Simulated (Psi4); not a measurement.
**Geometry relaxation of BH3S (part 1 of 2)**

System: BH3S.
Method: MP2/cc-pVDZ, RHF (Psi4 1.11).

The atoms were displaced at random from an optimised geometry.

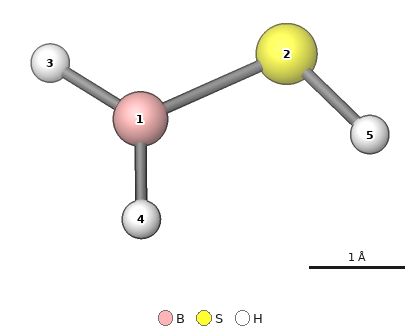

**Figure 1.** The structure as given in the input (ball-and-stick view, seen at a tilt; atoms are numbered from 1 in the order of the input). Bond lengths as drawn: B–H 1.12 to 1.21 Å, B–S 1.77 Å and H–S 1.36 Å.

The input (bh3s_ase.py)
```python
import numpy as np
from ase.calculators.psi4 import Psi4
from ase import Atoms
from ase.optimize import BFGSLineSearch

atoms = Atoms(['B', 'S', 'H', 'H', 'H'], positions=[
    [-0.404217, -0.466122, 0.136587],
    [0.154888, 1.169637, -0.230415],
    [-1.610358, -0.527011, 0.227559],
    [0.289574, -1.314376, -0.103219],
    [1.490982, 0.961577, -0.337433],
])
calc = Psi4(atoms=atoms, method='mp2', basis='cc-pVDZ', memory='1600MB', num_threads=1, charge=0, multiplicity=1, label='psi4-calc')
calc.psi4.set_options({'freeze_core': True})
atoms.calc = calc

opt = BFGSLineSearch(atoms)
done = opt.run(fmax=0.01, steps=60)
print('converged:', done)
for s, p in zip(atoms.symbols, atoms.positions):
    print(f'{s:2s} {p[0]:12.6f} {p[1]:12.6f} {p[2]:12.6f}')
```

Launch command:
```bash
python bh3s_ase.py
```

Output
```
gradient() will perform analytic gradient computation.
    SCF Algorithm Type (re)set to DF.

   => Loading Basis Set <=

    Name: CC-PVDZ
    Role: ORBITAL
    Keyword: BASIS

         ---------------------------------------------------------
                                   SCF
                              RHF Reference
                        1 Threads,   1525 MiB Core
         ---------------------------------------------------------

  ==> Geometry <==

    Molecular point group: c1
    Full point group: C1

    Geometry (in Angstrom), charge = 0, multiplicity = 1:

       Center              X                  Y                   Z               Mass
    ------------   -----------------  -----------------  -----------------  -----------------
         B           -0.451151589939    -1.166995819048     0.143940360201    11.009305360000
         S            0.151788100326     0.502097282215    -0.054681451744    31.972071174400
         H           -1.628958618892    -1.282304208535     0.355969670486     1.007825032230
         H            0.288899775500    -2.110380189114     0.068678325131     1.007825032230
         H            1.453060273799     0.212294334682    -0.262322311324     1.007825032230

  Running in c1 symmetry.

  Rotational constants: A =      4.24891  B =      0.50073  C =      0.44794 [cm^-1]
  Rotational constants: A = 127379.03459  B =  15011.36642  C =  13428.81094 [MHz]
  Nuclear repulsion =   42.646939626507120

  Charge       = 0
  Multiplicity = 1
  Electrons    = 24
  Nalpha       = 12
  Nbeta        = 12

  ==> Algorithm <==

  SCF Algorithm Type is DF.
  DIIS enabled.
  MOM disabled.
  Fractional occupation disabled.
  Guess Type is SAD.
  Energy threshold   = 1.00e-10
  Density threshold  = 1.00e-10
  Integral threshold = 1.00e-12

  ==> Primary Basis <==

  Basis Set: CC-PVDZ
    Blend: CC-PVDZ
    Number of shells: 23
    Number of basis functions: 47
    Number of Cartesian functions: 49
    Spherical Harmonics?: true
    Max angular momentum: 2

   => Loading Basis Set <=

    Name: (CC-PVDZ AUX)
    Role: JKFIT
    Keyword: DF_BASIS_SCF

  ==> Integral Setup <==

  DFHelper Memory: AOs need 0.005 GiB; user supplied 1.118 GiB.
  SCF_SUBTYPE=INCORE selected. In-core MEM_DF algorithm will be used.
  Using in-core AOs.

  ==> MemDFJK: Density-Fitted J/K Matrices <==

    J tasked:                   Yes
    K tasked:                   Yes
    wK tasked:                   No
    Memory [MiB]:              1144
    Algorithm:                 Core
    Schwarz Cutoff:           1E-12
    Mask sparsity (%):       0.0000
    Fitting Condition:        1E-10

   => Auxiliary Basis Set <=

  Basis Set: (CC-PVDZ AUX)
    Blend: CC-PVDZ-JKFIT
    Number of shells: 87
    Number of basis functions: 251
    Number of Cartesian functions: 286
    Spherical Harmonics?: true
    Max angular momentum: 3

  Minimum eigenvalue in the overlap matrix is 1.1949947010E-02.
  Reciprocal condition number of the overlap matrix is 2.9073275513E-03.
    Using symmetric orthogonalization.

  ==> Pre-Iterations <==

  SCF Guess: Superposition of Atomic Densities via on-the-fly atomic UHF (no occupation information).

   -------------------------
    Irrep   Nso     Nmo
   -------------------------
     A         47      47
   -------------------------
    Total      47      47
   -------------------------

  ==> Iterations <==

                           Total Energy        Delta E     RMS |[F,P]|

   @DF-RHF iter SAD:  -423.39943648198886   -4.23399e+02   0.00000e+00
   @DF-RHF iter   1:  -423.94874686450021   -5.49310e-01   3.40583e-03 ADIIS/DIIS
   @DF-RHF iter   2:  -423.97398381718307   -2.52370e-02   1.12765e-03 ADIIS/DIIS
   @DF-RHF iter   3:  -423.97667575741809   -2.69194e-03   3.66255e-04 ADIIS/DIIS
   @DF-RHF iter   4:  -423.97720150667993   -5.25749e-04   9.26067e-05 DIIS
   @DF-RHF iter   5:  -423.97724054073666   -3.90341e-05   3.02726e-05 DIIS
   @DF-RHF iter   6:  -423.97724525034937   -4.70961e-06   1.16583e-05 DIIS
   @DF-RHF iter   7:  -423.97724584749176   -5.97142e-07   2.21932e-06 DIIS
   @DF-RHF iter   8:  -423.97724587146388   -2.39721e-08   6.12209e-07 DIIS
   @DF-RHF iter   9:  -423.97724587293891   -1.47503e-09   1.18374e-07 DIIS
   @DF-RHF iter  10:  -423.97724587299149   -5.25802e-11   2.15959e-08 DIIS
   @DF-RHF iter  11:  -423.97724587299314   -1.64846e-12   5.48283e-09 DIIS
   @DF-RHF iter  12:  -423.97724587299331   -1.70530e-13   1.05136e-09 DIIS
   @DF-RHF iter  13:  -423.97724587299325    5.68434e-14   1.63570e-10 DIIS
   @DF-RHF iter  14:  -423.97724587299302    2.27374e-13   2.89098e-11 DIIS
  Energy and wave function converged.

  ==> Post-Iterations <==

    Orbital Energies [Eh]
    ---------------------

    Doubly Occupied:

       1A    -91.962889     2A     -8.967692     3A     -7.640595
       4A     -6.649499     5A     -6.647923     6A     -6.646858
       7A     -0.990592     8A     -0.685320     9A     -0.573120
      10A     -0.495875    11A     -0.451983    12A     -0.401473

    Virtual:

      13A      0.088398    14A      0.154503    15A      0.236548
      16A      0.264982    17A      0.302725    18A      0.388601
      19A      0.411854    20A      0.486025    21A      0.487264
      22A      0.572529    23A      0.637117    24A      0.689940
      25A      0.725020    26A      0.729913    27A      0.772559
      28A      0.802110    29A      0.858067    30A      0.897203
      31A      0.912413    32A      0.996762    33A      1.166169
      34A      1.219515    35A      1.248114    36A      1.400949
      37A      1.417969    38A      1.488267    39A      1.691148
      40A      1.748895    41A      1.823913    42A      1.958235
      43A      2.024445    44A      2.247405    45A      2.348147
      46A      2.569998    47A      2.589987

    Final Occupation by Irrep:
              A
    DOCC [    12 ]
    NA   [    12 ]
    NB   [    12 ]

  @DF-RHF Final Energy:  -423.97724587299302

   => Energetics <=

    Nuclear Repulsion Energy =             42.6469396265071197
    One-Electron Energy =                -669.0207326407737582
    Two-Electron Energy =                 202.3965471412736008
    Total Energy =                       -423.9772458729930804

Computation Completed

Properties will be evaluated at   0.000000,   0.000000,   0.000000 [a0]

Properties computed using the SCF density matrix

 Multipole Moments:

 ------------------------------------------------------------------------------------
     Multipole            Electronic (a.u.)      Nuclear  (a.u.)        Total (a.u.)
 ------------------------------------------------------------------------------------

 L = 1.  Multiply by 2.5417464519 to convert [e a0] to [Debye]
 Dipole X            :         -0.2166814            0.5401840            0.3235026
 Dipole Y            :          1.6484168           -1.8553570           -0.2069402
 Dipole Z            :         -0.0577614            0.0134629           -0.0442985
 Magnitude           :                                                    0.3865754

 ------------------------------------------------------------------------------------

	total time  =          1 seconds =       0.02 minutes

  //>>>>>>>>>>>>>>>>>>>>>>>>>>>>>>>>>>>//
  //               DFMP2               //
  //<<<<<<<<<<<<<<<<<<<<<<<<<<<<<<<<<<<//

   => Loading Basis Set <=

    Name: (CC-PVDZ AUX)
    Role: RIFIT
    Keyword: DF_BASIS_MP2

	 --------------------------------------------------------
	                          DF-MP2
	      2nd-Order Density-Fitted Moller-Plesset Theory
	              RMP2 Wavefunction,   1 Threads

	 --------------------------------------------------------

   => Auxiliary Basis Set <=

  Basis Set: (CC-PVDZ AUX)
    Blend: CC-PVDZ-RI
    Number of shells: 60
    Number of basis functions: 174
    Number of Cartesian functions: 201
    Spherical Harmonics?: true
    Max angular momentum: 3

	 --------------------------------------------------------
	                 NBF =    47, NAUX =   174
	 --------------------------------------------------------
	   CLASS    FOCC     OCC    AOCC    AVIR     VIR    FVIR
	   PAIRS       6      12       6      35      35       0
	 --------------------------------------------------------

  DFHelper Memory: AOs need 0.005 GiB; user supplied 1.118 GiB.
  SCF_SUBTYPE=INCORE selected. In-core MEM_DF algorithm will be used.
  Using in-core AOs.

         ------------------------------------------------------------
                                     CPHF
         ------------------------------------------------------------

  ==> Geometry <==

    Molecular point group: c1
    Full point group: C1

    Geometry (in Angstrom), charge = 0, multiplicity = 1:

       Center              X                  Y                   Z               Mass
    ------------   -----------------  -----------------  -----------------  -----------------
         B           -0.451151589939    -1.166995819048     0.143940360201    11.009305360000
         S            0.151788100326     0.502097282215    -0.054681451744    31.972071174400
         H           -1.628958618892    -1.282304208535     0.355969670486     1.007825032230
         H            0.288899775500    -2.110380189114     0.068678325131     1.007825032230
         H            1.453060273799     0.212294334682    -0.262322311324     1.007825032230

  Nuclear repulsion =   42.646939626507120
  Reference energy  = -423.977245872993024

  ==> Basis Set <==

  Basis Set: CC-PVDZ
    Blend: CC-PVDZ
    Number of shells: 23
    Number of basis functions: 47
    Number of Cartesian functions: 49
    Spherical Harmonics?: true
    Max angular momentum: 2

   Number of roots    =         1
   Preconditioning    =    JACOBI
   Convergence cutoff =     1E-06
   Maximum iterations =       100

  ==> MemDFJK: Density-Fitted J/K Matrices <==

    J tasked:                   Yes
    K tasked:                   Yes
    wK tasked:                   No
    Memory [MiB]:              1144
    Algorithm:                 Core
    Schwarz Cutoff:           1E-12
    Mask sparsity (%):       0.0000
    Fitting Condition:        1E-10

   => Auxiliary Basis Set <=
```

Cost: the Psi4 run behind this (5 atoms in its input) took 33 s of wall time on one thread of Intel Xeon Platinum 8259CL (Skylake/Cascade Lake). The host was shared with other jobs.
